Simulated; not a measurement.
# How the magnetic order of Pd/1 ML Mn on Pd(001), 2 substrate layers melts

Pd/1 ML Mn on Pd(001), 2 substrate layers as a slab 5 Å thick, a = 5.506 Å and b = 3.893 Å in the plane at 45.0°. Classical Heisenberg spins (768 of them), simulated by Monte Carlo with exchange couplings computed with LDA.

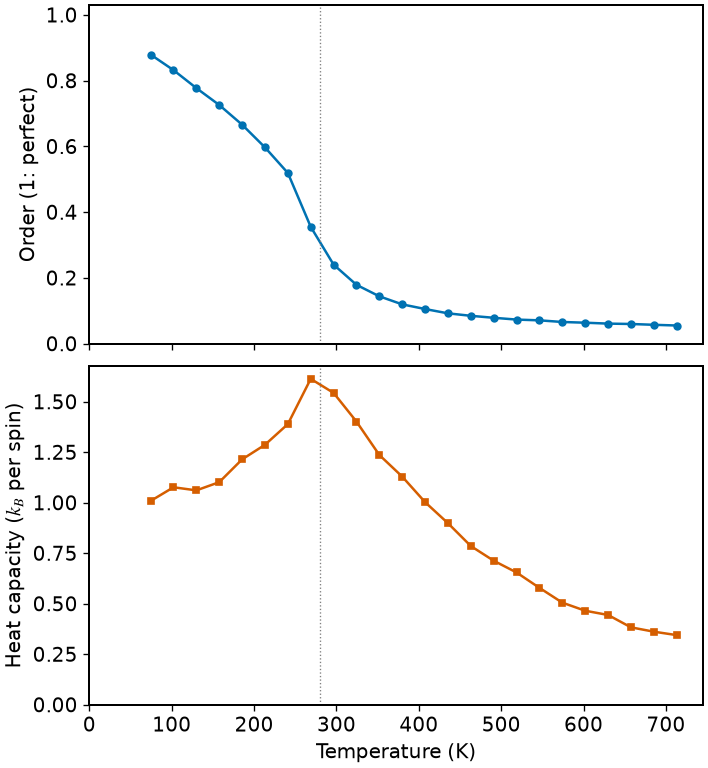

The heat capacity peaks near 280 K, where the antiferromagnetic order breaks down; the grid of temperatures makes this uncertain by some 28 K. Mean-field theory with the same couplings puts the transition at 638 K, about 130 % higher, because it leaves out the fluctuations of neighbouring spins. Couplings and temperature belong to the order that was computed; the real material may order differently. Above the peak a little order remains because the simulated piece of crystal is finite, and the scatter of the points is statistical. Towards low temperature the heat capacity tends to one k_B per spin, not to zero: the spins are classical vectors. In a single layer without magnetic anisotropy thermal spin waves destroy long-range order at any temperature above zero, so this crossover belongs to the finite simulation cell.

This is a model film: the layers stand at the distances of touching spheres on the lattice of the substrate and weren't relaxed.

Run time: 8.3 min on 4 threads of Arm Neoverse V2, shared host (SCF, exchange couplings and bands, from a saved state, LDA, spin-polarised, MnPd3, 8 atoms, k-mesh 6×12×1, cutoff 420 eV). The earlier runs whose files it reads are not counted.
